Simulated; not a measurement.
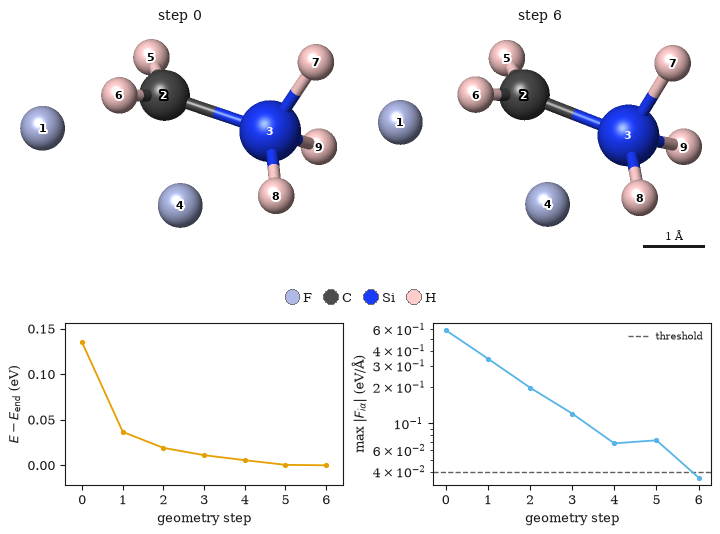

First and last geometry of a constrained relaxation of CH$_{5}$F$_{2}$Si (charge −1), with the history of the run. Style: ball-and-stick. Shown at a tilt.

The reaction that was planned forms C2–F4 and breaks F1–C2 (atoms numbered from 1 in input order).

Theory: RKS PBE0-D4/def2-SVPD. Set-up: held fixed: the distance between atoms 2 (C) and 4 (F), the distance between atoms 1 (F) and 2 (C), counting from 1; force threshold 0.04 eV/Å; at most 150 steps.

Question: What do the curves and the structures tell?

Answer: It converged. F4 moves most after the best rigid fit: 0.13 Å. By element the largest moves are F 0.13 Å, Si 0.08 Å, H 0.08 Å, C 0.01 Å. Near-neighbour distances that change, for instance: Si3–F4 2.131 → 1.944 Å, Si3–H7 1.511 → 1.549 Å, Si3–H8 1.464 → 1.501 Å, C2–H5 1.072 → 1.091 Å. Among the angles between lasting bonds that change: H5–C2–H6 115.3° → 109.8°, C2–Si3–H7 107.8° → 103.2°, Si3–C2–H5 120.8° → 124.7°. The energy falls by 0.135 eV in 6 geometry steps. Largest force component left free by the constraints: 0.59 eV/Å at the start, 0.036 eV/Å at the end. The run took 13 s on 4 threads of Arm Neoverse V1 (shared host).
